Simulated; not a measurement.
**C$_{2}$HBrClF$_{3}$ (charge +1): single-point calculation**

- system: C$_{2}$HBrClF$_{3}$ (1-bromo-2-chloro-1,1,2-trifluoroethane), charge +1, multiplicity 2
- method: HF/cc-pVDZ, UHF

The geometry is that of the parent species in another charge or spin state. The geometry comes from this level: PBE0-D4/def2-TZVP.

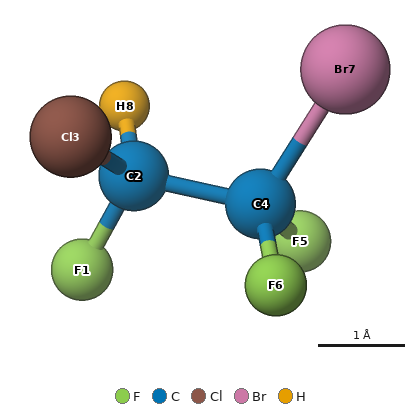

**Figure 1.** The input geometry (ball-and-stick view, seen at a tilt; atoms are numbered from 1 in the order of the input). Bond lengths as drawn: Br–C 1.94 Å, C–C 1.54 Å, C–Cl 1.75 Å, C–F 1.33 to 1.35 Å and C–H 1.09 Å.

The input
```yaml
crystal:
  periodic: [false, false, false]
  atoms:
    - {symbol: F, position_ang: [-1.692160, 0.575860, 0.294420]}
    - {symbol: C, position_ang: [-0.343460, 0.663460, 0.266470]}
    - {symbol: Cl, position_ang: [0.271090, 0.913030, 1.889830]}
    - {symbol: C, position_ang: [0.193990, -0.637660, -0.349380]}
    - {symbol: F, position_ang: [-0.398000, -0.809060, -1.534240]}
    - {symbol: F, position_ang: [-0.094210, -1.686920, 0.410710]}
    - {symbol: Br, position_ang: [2.109260, -0.528030, -0.623470]}
    - {symbol: H, position_ang: [-0.046530, 1.509320, -0.354330]}
basis:
  gaussian: {orbitals: cc-pVDZ}
total_charge: 1
magnetization: {spin_polarized: true, initial_magnetization: 1}
hamiltonian: {xc: hf}
accuracy: high
output: {orbitals: {seedname: orbitals}}
```

Launched with:
```bash
dft run in.yaml --threads 1 --pin off --max-ram 3480MiB --events-out events.jsonl --progress --plain --runs-dir runs
```

What the program printed
```
Functional definition: HF
  name "HF"
  exchange = exact_x
  correlation = 0
2698 factors; integrals over basis functions are off by at most 4.8e-9 eV
mean field evaluation 1: about -92678.8931 eV, gradient 3.8e1 eV
mean field evaluation 2: about -92679.1329 eV, gradient 3.8e1 eV
mean field evaluation 4: about -92684.8331 eV, gradient 3.3e0 eV
mean field evaluation 8: about -92685.0874 eV, gradient 3.9e-1 eV
mean field evaluation 16: about -92685.1020 eV, gradient 1.7e-3 eV
mean field evaluation 32: about -92685.0527 eV, gradient 2.5e-1 eV
mean field evaluation 64: about -92684.9992 eV, gradient 2.8e-1 eV
mean field evaluation 96: about -92684.9469 eV, gradient 1.2e0 eV
mean field evaluation 128: about -92685.0084 eV, gradient 7.5e-2 eV
mean field evaluation 160: about -92685.0972 eV, gradient 4.7e-2 eV
mean field -92685.10203463 eV, -3406.1146755541 hartree, gradient 1.7e-8 eV, S^2 0.758553; 3 other end points of the search recorded, 0 dependent functions left out
reference -92685.10203463 eV, -3406.1146755541 hartree; 46, 45 occupied and 74, 75 virtual orbitals, 2698 factors
Total energy: -92685.10203463 eV, -3406.1146755541 hartree
```

Summary

```csv
quantity,value
outcome,converged
total energy,−3406.114676 hartree
basis functions,120
⟨S²⟩,0.759
SCF solution under orbital rotations,stable
HOMO (either spin),−17.66 eV
LUMO (either spin),−9.58 eV
hardware,"1 thread of Intel Xeon (Granite Rapids), 16 GiB of memory available, shared host"
wall time,34 s
peak memory,0.82 GiB
```
